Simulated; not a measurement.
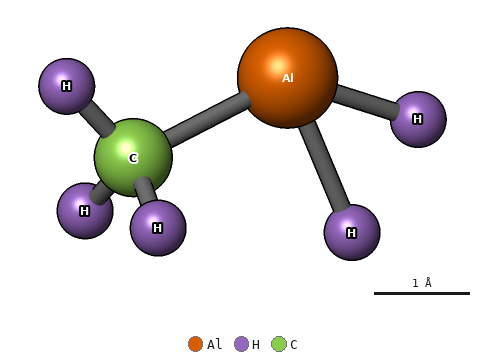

*The input geometry (ball-and-stick view, seen at a tilt). Sticks mark near contacts.*

Bond lengths as drawn: Al–C 1.96 Å, Al–H 1.60 to 1.82 Å and C–H 1.11 Å.

**Molecular dynamics, with input and output: CH₅Al (part 1 of 5)**

CH₅Al, computed with RKS LDA/def2-SVP.

It belongs to a series of runs on one base structure; here: dynamics from the highest image of the converged band.

### Input
```yaml
crystal:
  periodic: [false, false, false]
  atoms:
    - { symbol: Al, position_ang: [0.456465, 0.011134, -0.680684] }
    - { symbol: H, position_ang: [0.260298, -0.015745, 1.128742] }
    - { symbol: H, position_ang: [1.517343, -0.003135, 0.515772] }
    - { symbol: C, position_ang: [-1.485633, 0.006248, -0.922999] }
    - { symbol: H, position_ang: [-1.912322, -0.912665, -0.465417] }
    - { symbol: H, position_ang: [-1.937954, 0.86979, -0.390335] }
    - { symbol: H, position_ang: [-1.764698, 0.044375, -1.994677] }
basis:
  gaussian: { orbitals: def2-SVP }
hamiltonian:
  xc: lda
md:
  timestep: 0.5
  n_steps: 200
  ensemble: nve
  temperature: 300.0
  initial_velocities: maxwell_boltzmann
  seed: 9352
```

Run on 1 thread of Intel Xeon (Sapphire Rapids), 192 GiB of memory available, shared host.

Command:
```bash
dft run input.yaml --threads 1 --pin off --max-ram 2048MiB --backend cpu --events-out ev --progress --plain --runs-dir out
```

### Output
```
Engine: dft, x86_64-unknown-linux-gnu
Functional definition: SPW92
  exchange = slater_x
  correlation = pw_c
641 factors; their error is unknown
mean field evaluation 1: about -7659.6309 eV, gradient 5.8e1 eV
mean field evaluation 2: about -7637.0577 eV, gradient 9.3e1 eV
mean field evaluation 4: about -7668.6595 eV, gradient 1.1e1 eV
mean field evaluation 8: about -7669.4421 eV, gradient 1.3e-1 eV
mean field evaluation 16: about -7669.4145 eV, gradient 5.4e-5 eV
mean field -7669.41448555 eV, -281.8457838280 hartree, gradient 5.4e-5 eV, S^2 0.000000; 0 other end points of the search recorded, 0 dependent functions left out
the calculation of the forces begins
reference -7669.41451750 eV, -281.8457850023 hartree; 12, 12 occupied and 45, 45 virtual orbitals, 641 factors
md step     0: t =     0.00 fs  T =   300.0 K  F+E_penalty+E_count = -7669.41448555 eV  E_kin = 0.193890 eV  conserved = -7669.22059555 eV  (25 SCF iters)
these checks for a lower state are left out or cut short: starts, cluster_reference, orbital_swaps, neighbouring_geometries, increment
641 factors; their error is unknown
mean field -7669.40868370 eV, -281.8455706140 hartree, gradient 1.2e-5 eV, S^2 0.000000; 0 other end points of the search recorded, 0 dependent functions left out
the calculation of the forces begins
reference -7669.40871566 eV, -281.8455717887 hartree; 12, 12 occupied and 45, 45 virtual orbitals, 641 factors
md step     1: t =     0.50 fs  T =   291.2 K  F+E_penalty+E_count = -7669.40868370 eV  E_kin = 0.188188 eV  conserved = -7669.22049598 eV  (29 SCF iters)
[... from here on the SCF iterations and repeated set-up lines of each step are left out, up to the last step ...]
md step     2: t =     1.00 fs  T =   267.4 K  F+E_penalty+E_count = -7669.39305670 eV  E_kin = 0.172809 eV  conserved = -7669.22024722 eV  (29 SCF iters)
md step     3: t =     1.50 fs  T =   234.4 K  F+E_penalty+E_count = -7669.37143511 eV  E_kin = 0.151512 eV  conserved = -7669.21992276 eV  (29 SCF iters)
md step     4: t =     2.00 fs  T =   199.9 K  F+E_penalty+E_count = -7669.34881855 eV  E_kin = 0.129188 eV  conserved = -7669.21963045 eV  (29 SCF iters)
md step     5: t =     2.50 fs  T =   170.6 K  F+E_penalty+E_count = -7669.32972229 eV  E_kin = 0.110255 eV  conserved = -7669.21946734 eV  (29 SCF iters)
md step     6: t =     3.00 fs  T =   150.4 K  F+E_penalty+E_count = -7669.31669171 eV  E_kin = 0.097217 eV  conserved = -7669.21947455 eV  (29 SCF iters)
md step     7: t =     3.50 fs  T =   139.3 K  F+E_penalty+E_count = -7669.30966693 eV  E_kin = 0.090048 eV  conserved = -7669.21961866 eV  (28 SCF iters)
md step     8: t =     4.00 fs  T =   134.1 K  F+E_penalty+E_count = -7669.30646757 eV  E_kin = 0.086653 eV  conserved = -7669.21981458 eV  (29 SCF iters)
md step     9: t =     4.50 fs  T =   130.1 K  F+E_penalty+E_count = -7669.30407100 eV  E_kin = 0.084100 eV  conserved = -7669.21997115 eV  (29 SCF iters)
md step    10: t =     5.00 fs  T =   123.7 K  F+E_penalty+E_count = -7669.30000985 eV  E_kin = 0.079980 eV  conserved = -7669.22003035 eV  (29 SCF iters)
md step    11: t =     5.50 fs  T =   113.4 K  F+E_penalty+E_count = -7669.29329218 eV  E_kin = 0.073311 eV  conserved = -7669.21998145 eV  (29 SCF iters)
md step    12: t =     6.00 fs  T =   100.2 K  F+E_penalty+E_count = -7669.28460458 eV  E_kin = 0.064752 eV  conserved = -7669.21985293 eV  (29 SCF iters)
md step    13: t =     6.50 fs  T =    87.0 K  F+E_penalty+E_count = -7669.27590005 eV  E_kin = 0.056206 eV  conserved = -7669.21969388 eV  (29 SCF iters)
md step    14: t =     7.00 fs  T =    77.5 K  F+E_penalty+E_count = -7669.26964334 eV  E_kin = 0.050087 eV  conserved = -7669.21955637 eV  (29 SCF iters)
md step    15: t =     7.50 fs  T =    75.1 K  F+E_penalty+E_count = -7669.26799036 eV  E_kin = 0.048507 eV  conserved = -7669.21948290 eV  (29 SCF iters)
md step    16: t =     8.00 fs  T =    81.4 K  F+E_penalty+E_count = -7669.27210812 eV  E_kin = 0.052609 eV  conserved = -7669.21949887 eV  (29 SCF iters)
md step    17: t =     8.50 fs  T =    96.2 K  F+E_penalty+E_count = -7669.28176610 eV  E_kin = 0.062158 eV  conserved = -7669.21960832 eV  (27 SCF iters)
md step    18: t =     9.00 fs  T =   116.8 K  F+E_penalty+E_count = -7669.29527106 eV  E_kin = 0.075479 eV  conserved = -7669.21979243 eV  (29 SCF iters)
md step    19: t =     9.50 fs  T =   138.9 K  F+E_penalty+E_count = -7669.30976825 eV  E_kin = 0.089757 eV  conserved = -7669.22001165 eV  (29 SCF iters)
md step    20: t =    10.00 fs  T =   157.3 K  F+E_penalty+E_count = -7669.32187669 eV  E_kin = 0.101666 eV  conserved = -7669.22021095 eV  (29 SCF iters)
md step    21: t =    10.50 fs  T =   167.5 K  F+E_penalty+E_count = -7669.32856443 eV  E_kin = 0.108235 eV  conserved = -7669.22032988 eV  (29 SCF iters)
md step    22: t =    11.00 fs  T =   166.8 K  F+E_penalty+E_count = -7669.32809052 eV  E_kin = 0.107771 eV  conserved = -7669.22031979 eV  (29 SCF iters)
md step    23: t =    11.50 fs  T =   155.6 K  F+E_penalty+E_count = -7669.32074712 eV  E_kin = 0.100584 eV  conserved = -7669.22016329 eV  (29 SCF iters)
md step    24: t =    12.00 fs  T =   138.0 K  F+E_penalty+E_count = -7669.30908806 eV  E_kin = 0.089195 eV  conserved = -7669.21989330 eV  (29 SCF iters)
md step    25: t =    12.50 fs  T =   120.4 K  F+E_penalty+E_count = -7669.29738448 eV  E_kin = 0.077791 eV  conserved = -7669.21959357 eV  (29 SCF iters)
md step    26: t =    13.00 fs  T =   109.8 K  F+E_penalty+E_count = -7669.29031497 eV  E_kin = 0.070942 eV  conserved = -7669.21937318 eV  (29 SCF iters)
md step    27: t =    13.50 fs  T =   111.4 K  F+E_penalty+E_count = -7669.29129391 eV  E_kin = 0.071974 eV  conserved = -7669.21931974 eV  (29 SCF iters)
md step    28: t =    14.00 fs  T =   126.4 K  F+E_penalty+E_count = -7669.30114476 eV  E_kin = 0.081689 eV  conserved = -7669.21945605 eV  (29 SCF iters)
md step    29: t =    14.50 fs  T =   151.7 K  F+E_penalty+E_count = -7669.31775715 eV  E_kin = 0.098028 eV  conserved = -7669.21972890 eV  (29 SCF iters)
md step    30: t =    15.00 fs  T =   180.8 K  F+E_penalty+E_count = -7669.33689428 eV  E_kin = 0.116858 eV  conserved = -7669.22003653 eV  (29 SCF iters)
md step    31: t =    15.50 fs  T =   206.5 K  F+E_penalty+E_count = -7669.35374573 eV  E_kin = 0.133470 eV  conserved = -7669.22027544 eV  (29 SCF iters)
md step    32: t =    16.00 fs  T =   223.0 K  F+E_penalty+E_count = -7669.36452742 eV  E_kin = 0.144149 eV  conserved = -7669.22037858 eV  (29 SCF iters)
md step    33: t =    16.50 fs  T =   227.8 K  F+E_penalty+E_count = -7669.36754042 eV  E_kin = 0.147210 eV  conserved = -7669.22033092 eV  (29 SCF iters)
md step    34: t =    17.00 fs  T =   221.7 K  F+E_penalty+E_count = -7669.36344052 eV  E_kin = 0.143279 eV  conserved = -7669.22016148 eV  (29 SCF iters)
md step    35: t =    17.50 fs  T =   208.7 K  F+E_penalty+E_count = -7669.35480591 eV  E_kin = 0.134879 eV  conserved = -7669.21992672 eV  (29 SCF iters)
md step    36: t =    18.00 fs  T =   194.3 K  F+E_penalty+E_count = -7669.34526499 eV  E_kin = 0.125574 eV  conserved = -7669.21969058 eV  (27 SCF iters)
md step    37: t =    18.50 fs  T =   184.1 K  F+E_penalty+E_count = -7669.33849182 eV  E_kin = 0.118984 eV  conserved = -7669.21950781 eV  (28 SCF iters)
md step    38: t =    19.00 fs  T =   182.5 K  F+E_penalty+E_count = -7669.33733465 eV  E_kin = 0.117921 eV  conserved = -7669.21941322 eV  (28 SCF iters)
md step    39: t =    19.50 fs  T =   191.6 K  F+E_penalty+E_count = -7669.34326334 eV  E_kin = 0.123848 eV  conserved = -7669.21941489 eV  (28 SCF iters)
md step    40: t =    20.00 fs  T =   211.6 K  F+E_penalty+E_count = -7669.35623715 eV  E_kin = 0.136743 eV  conserved = -7669.21949463 eV  (28 SCF iters)
md step    41: t =    20.50 fs  T =   240.4 K  F+E_penalty+E_count = -7669.37499861 eV  E_kin = 0.155387 eV  conserved = -7669.21961189 eV  (28 SCF iters)
md step    42: t =    21.00 fs  T =   275.4 K  F+E_penalty+E_count = -7669.39772503 eV  E_kin = 0.178013 eV  conserved = -7669.21971197 eV  (28 SCF iters)
md step    43: t =    21.50 fs  T =   314.3 K  F+E_penalty+E_count = -7669.42290139 eV  E_kin = 0.203163 eV  conserved = -7669.21973839 eV  (27 SCF iters)
md step    44: t =    22.00 fs  T =   356.7 K  F+E_penalty+E_count = -7669.45020919 eV  E_kin = 0.230558 eV  conserved = -7669.21965102 eV  (27 SCF iters)
md step    45: t =    22.50 fs  T =   404.9 K  F+E_penalty+E_count = -7669.48114345 eV  E_kin = 0.261695 eV  conserved = -7669.21944858 eV  (28 SCF iters)
md step    46: t =    23.00 fs  T =   463.9 K  F+E_penalty+E_count = -7669.51901571 eV  E_kin = 0.299826 eV  conserved = -7669.21918932 eV  (28 SCF iters)
md step    47: t =    23.50 fs  T =   540.1 K  F+E_penalty+E_count = -7669.56805496 eV  E_kin = 0.349057 eV  conserved = -7669.21899791 eV  (27 SCF iters)
md step    48: t =    24.00 fs  T =   638.2 K  F+E_penalty+E_count = -7669.63154141 eV  E_kin = 0.412490 eV  conserved = -7669.21905112 eV  (27 SCF iters)
md step    49: t =    24.50 fs  T =   757.7 K  F+E_penalty+E_count = -7669.70923228 eV  E_kin = 0.489685 eV  conserved = -7669.21954689 eV  (26 SCF iters)
md step    50: t =    25.00 fs  T =   888.1 K  F+E_penalty+E_count = -7669.79463132 eV  E_kin = 0.573985 eV  conserved = -7669.22064584 eV  (26 SCF iters)
md step    51: t =    25.50 fs  T =  1006.9 K  F+E_penalty+E_count = -7669.87310105 eV  E_kin = 0.650771 eV  conserved = -7669.22232987 eV  (26 SCF iters)
md step    52: t =    26.00 fs  T =  1081.5 K  F+E_penalty+E_count = -7669.92306800 eV  E_kin = 0.698989 eV  conserved = -7669.22407868 eV  (26 SCF iters)
md step    53: t =    26.50 fs  T =  1083.8 K  F+E_penalty+E_count = -7669.92494172 eV  E_kin = 0.700447 eV  conserved = -7669.22449431 eV  (26 SCF iters)
md step    54: t =    27.00 fs  T =  1020.6 K  F+E_penalty+E_count = -7669.88158411 eV  E_kin = 0.659611 eV  conserved = -7669.22197325 eV  (26 SCF iters)
md step    55: t =    27.50 fs  T =   959.3 K  F+E_penalty+E_count = -7669.83760168 eV  E_kin = 0.619965 eV  conserved = -7669.21763701 eV  (26 SCF iters)
md step    56: t =    28.00 fs  T =   992.5 K  F+E_penalty+E_count = -7669.85781496 eV  E_kin = 0.641429 eV  conserved = -7669.21638588 eV  (27 SCF iters)
md step    57: t =    28.50 fs  T =  1144.6 K  F+E_penalty+E_count = -7669.95978105 eV  E_kin = 0.739776 eV  conserved = -7669.22000515 eV  (27 SCF iters)
md step    58: t =    29.00 fs  T =  1341.2 K  F+E_penalty+E_count = -7670.09082216 eV  E_kin = 0.866793 eV  conserved = -7669.22402941 eV  (27 SCF iters)
md step    59: t =    29.50 fs  T =  1488.9 K  F+E_penalty+E_count = -7670.18740865 eV  E_kin = 0.962245 eV  conserved = -7669.22516377 eV  (27 SCF iters)
md step    60: t =    30.00 fs  T =  1548.5 K  F+E_penalty+E_count = -7670.22487357 eV  E_kin = 1.000785 eV  conserved = -7669.22408893 eV  (27 SCF iters)
md step    61: t =    30.50 fs  T =  1532.7 K  F+E_penalty+E_count = -7670.21304505 eV  E_kin = 0.990604 eV  conserved = -7669.22244093 eV  (27 SCF iters)
md step    62: t =    31.00 fs  T =  1473.7 K  F+E_penalty+E_count = -7670.17356206 eV  E_kin = 0.952481 eV  conserved = -7669.22108129 eV  (27 SCF iters)
md step    63: t =    31.50 fs  T =  1401.5 K  F+E_penalty+E_count = -7670.12594821 eV  E_kin = 0.905770 eV  conserved = -7669.22017777 eV  (27 SCF iters)
md step    64: t =    32.00 fs  T =  1337.2 K  F+E_penalty+E_count = -7670.08385831 eV  E_kin = 0.864234 eV  conserved = -7669.21962461 eV  (27 SCF iters)
md step    65: t =    32.50 fs  T =  1294.6 K  F+E_penalty+E_count = -7670.05596123 eV  E_kin = 0.836682 eV  conserved = -7669.21927959 eV  (27 SCF iters)
md step    66: t =    33.00 fs  T =  1282.2 K  F+E_penalty+E_count = -7670.04776173 eV  E_kin = 0.828704 eV  conserved = -7669.21905778 eV  (27 SCF iters)
md step    67: t =    33.50 fs  T =  1305.5 K  F+E_penalty+E_count = -7670.06274434 eV  E_kin = 0.843767 eV  conserved = -7669.21897703 eV  (27 SCF iters)
md step    68: t =    34.00 fs  T =  1366.0 K  F+E_penalty+E_count = -7670.10205060 eV  E_kin = 0.882851 eV  conserved = -7669.21919996 eV  (27 SCF iters)
md step    69: t =    34.50 fs  T =  1457.6 K  F+E_penalty+E_count = -7670.16208786 eV  E_kin = 0.942030 eV  conserved = -7669.22005791 eV  (26 SCF iters)
md step    70: t =    35.00 fs  T =  1559.6 K  F+E_penalty+E_count = -7670.22992110 eV  E_kin = 1.007963 eV  conserved = -7669.22195860 eV  (26 SCF iters)
md step    71: t =    35.50 fs  T =  1629.9 K  F+E_penalty+E_count = -7670.27832441 eV  E_kin = 1.053388 eV  conserved = -7669.22493686 eV  (25 SCF iters)
md step    72: t =    36.00 fs  T =  1609.6 K  F+E_penalty+E_count = -7670.26788664 eV  E_kin = 1.040313 eV  conserved = -7669.22757403 eV  (25 SCF iters)
md step    73: t =    36.50 fs  T =  1462.6 K  F+E_penalty+E_count = -7670.17145634 eV  E_kin = 0.945284 eV  conserved = -7669.22617188 eV  (27 SCF iters)
md step    74: t =    37.00 fs  T =  1249.9 K  F+E_penalty+E_count = -7670.02637789 eV  E_kin = 0.807782 eV  conserved = -7669.21859604 eV  (27 SCF iters)
md step    75: t =    37.50 fs  T =  1141.3 K  F+E_penalty+E_count = -7669.95063221 eV  E_kin = 0.737646 eV  conserved = -7669.21298653 eV  (26 SCF iters)
md step    76: t =    38.00 fs  T =  1244.4 K  F+E_penalty+E_count = -7670.02263763 eV  E_kin = 0.804269 eV  conserved = -7669.21836898 eV  (26 SCF iters)
md step    77: t =    38.50 fs  T =  1454.4 K  F+E_penalty+E_count = -7670.16649443 eV  E_kin = 0.939971 eV  conserved = -7669.22652330 eV  (25 SCF iters)
md step    78: t =    39.00 fs  T =  1590.8 K  F+E_penalty+E_count = -7670.25665336 eV  E_kin = 1.028161 eV  conserved = -7669.22849281 eV  (27 SCF iters)
md step    79: t =    39.50 fs  T =  1581.6 K  F+E_penalty+E_count = -7670.24804976 eV  E_kin = 1.022176 eV  conserved = -7669.22587405 eV  (27 SCF iters)
md step    80: t =    40.00 fs  T =  1463.3 K  F+E_penalty+E_count = -7670.16820698 eV  E_kin = 0.945741 eV  conserved = -7669.22246632 eV  (27 SCF iters)
md step    81: t =    40.50 fs  T =  1306.0 K  F+E_penalty+E_count = -7670.06401563 eV  E_kin = 0.844090 eV  conserved = -7669.21992597 eV  (27 SCF iters)
md step    82: t =    41.00 fs  T =  1168.3 K  F+E_penalty+E_count = -7669.97348796 eV  E_kin = 0.755062 eV  conserved = -7669.21842584 eV  (27 SCF iters)
md step    83: t =    41.50 fs  T =  1086.9 K  F+E_penalty+E_count = -7669.92019733 eV  E_kin = 0.702476 eV  conserved = -7669.21772167 eV  (27 SCF iters)
md step    84: t =    42.00 fs  T =  1079.9 K  F+E_penalty+E_count = -7669.91554358 eV  E_kin = 0.697923 eV  conserved = -7669.21762014 eV  (27 SCF iters)
md step    85: t =    42.50 fs  T =  1149.7 K  F+E_penalty+E_count = -7669.96115843 eV  E_kin = 0.743046 eV  conserved = -7669.21811208 eV  (27 SCF iters)
md step    86: t =    43.00 fs  T =  1283.6 K  F+E_penalty+E_count = -7670.04899407 eV  E_kin = 0.829605 eV  conserved = -7669.21938940 eV  (27 SCF iters)
md step    87: t =    43.50 fs  T =  1449.8 K  F+E_penalty+E_count = -7670.15878952 eV  E_kin = 0.937020 eV  conserved = -7669.22176905 eV  (27 SCF iters)
md step    88: t =    44.00 fs  T =  1592.3 K  F+E_penalty+E_count = -7670.25444757 eV  E_kin = 1.029111 eV  conserved = -7669.22533663 eV  (25 SCF iters)
md step    89: t =    44.50 fs  T =  1634.8 K  F+E_penalty+E_count = -7670.28552010 eV  E_kin = 1.056600 eV  conserved = -7669.22891966 eV  (25 SCF iters)
md step    90: t =    45.00 fs  T =  1517.0 K  F+E_penalty+E_count = -7670.20917838 eV  E_kin = 0.980453 eV  conserved = -7669.22872504 eV  (25 SCF iters)
md step    91: t =    45.50 fs  T =  1278.2 K  F+E_penalty+E_count = -7670.04696473 eV  E_kin = 0.826091 eV  conserved = -7669.22087414 eV  (25 SCF iters)
md step    92: t =    46.00 fs  T =  1104.4 K  F+E_penalty+E_count = -7669.92602101 eV  E_kin = 0.713769 eV  conserved = -7669.21225218 eV  (26 SCF iters)
md step    93: t =    46.50 fs  T =  1164.3 K  F+E_penalty+E_count = -7669.96858444 eV  E_kin = 0.752508 eV  conserved = -7669.21607620 eV  (26 SCF iters)
md step    94: t =    47.00 fs  T =  1386.5 K  F+E_penalty+E_count = -7670.12188687 eV  E_kin = 0.896073 eV  conserved = -7669.22581433 eV  (26 SCF iters)
md step    95: t =    47.50 fs  T =  1563.7 K  F+E_penalty+E_count = -7670.23972889 eV  E_kin = 1.010600 eV  conserved = -7669.22912853 eV  (25 SCF iters)
md step    96: t =    48.00 fs  T =  1591.1 K  F+E_penalty+E_count = -7670.25504543 eV  E_kin = 1.028341 eV  conserved = -7669.22670421 eV  (25 SCF iters)
md step    97: t =    48.50 fs  T =  1495.3 K  F+E_penalty+E_count = -7670.18954783 eV  E_kin = 0.966443 eV  conserved = -7669.22310465 eV  (26 SCF iters)
md step    98: t =    49.00 fs  T =  1348.2 K  F+E_penalty+E_count = -7670.09171306 eV  E_kin = 0.871320 eV  conserved = -7669.22039339 eV  (27 SCF iters)
md step    99: t =    49.50 fs  T =  1211.7 K  F+E_penalty+E_count = -7670.00187145 eV  E_kin = 0.783099 eV  conserved = -7669.21877210 eV  (27 SCF iters)
md step   100: t =    50.00 fs  T =  1125.7 K  F+E_penalty+E_count = -7669.94549908 eV  E_kin = 0.727547 eV  conserved = -7669.21795217 eV  (27 SCF iters)
md step   101: t =    50.50 fs  T =  1111.1 K  F+E_penalty+E_count = -7669.93583827 eV  E_kin = 0.718094 eV  conserved = -7669.21774473 eV  (27 SCF iters)
md step   102: t =    51.00 fs  T =  1172.8 K  F+E_penalty+E_count = -7669.97615294 eV  E_kin = 0.757958 eV  conserved = -7669.21819508 eV  (26 SCF iters)
md step   103: t =    51.50 fs  T =  1298.8 K  F+E_penalty+E_count = -7670.05899708 eV  E_kin = 0.839431 eV  conserved = -7669.21956586 eV  (25 SCF iters)
md step   104: t =    52.00 fs  T =  1455.2 K  F+E_penalty+E_count = -7670.16271347 eV  E_kin = 0.940513 eV  conserved = -7669.22220056 eV  (26 SCF iters)
md step   105: t =    52.50 fs  T =  1580.9 K  F+E_penalty+E_count = -7670.24774927 eV  E_kin = 1.021732 eV  conserved = -7669.22601705 eV  (25 SCF iters)
md step   106: t =    53.00 fs  T =  1597.0 K  F+E_penalty+E_count = -7670.26134282 eV  E_kin = 1.032119 eV  conserved = -7669.22922393 eV  (25 SCF iters)
md step   107: t =    53.50 fs  T =  1457.1 K  F+E_penalty+E_count = -7670.16895334 eV  E_kin = 0.941718 eV  conserved = -7669.22723534 eV  (25 SCF iters)
md step   108: t =    54.00 fs  T =  1240.2 K  F+E_penalty+E_count = -7670.01925517 eV  E_kin = 0.801526 eV  conserved = -7669.21772894 eV  (26 SCF iters)
md step   109: t =    54.50 fs  T =  1154.9 K  F+E_penalty+E_count = -7669.95818297 eV  E_kin = 0.746387 eV  conserved = -7669.21179639 eV  (25 SCF iters)
md step   110: t =    55.00 fs  T =  1313.0 K  F+E_penalty+E_count = -7670.06797666 eV  E_kin = 0.848600 eV  conserved = -7669.21937695 eV  (25 SCF iters)
md step   111: t =    55.50 fs  T =  1568.9 K  F+E_penalty+E_count = -7670.24231983 eV  E_kin = 1.013978 eV  conserved = -7669.22834187 eV  (26 SCF iters)
md step   112: t =    56.00 fs  T =  1718.7 K  F+E_penalty+E_count = -7670.34022729 eV  E_kin = 1.110813 eV  conserved = -7669.22941420 eV  (25 SCF iters)
md step   113: t =    56.50 fs  T =  1702.9 K  F+E_penalty+E_count = -7670.32645412 eV  E_kin = 1.100564 eV  conserved = -7669.22589017 eV  (25 SCF iters)
md step   114: t =    57.00 fs  T =  1577.6 K  F+E_penalty+E_count = -7670.24168274 eV  E_kin = 1.019627 eV  conserved = -7669.22205529 eV  (26 SCF iters)
md step   115: t =    57.50 fs  T =  1424.3 K  F+E_penalty+E_count = -7670.13993996 eV  E_kin = 0.920529 eV  conserved = -7669.21941142 eV  (25 SCF iters)
```

Timing: the LDA/def2-SVP dynamics run behind this (7 atoms in its input) took 84 s (wall time) on one thread of Intel Xeon Platinum 8488C (Sapphire Rapids). The machine was shared, and the program was a development build.
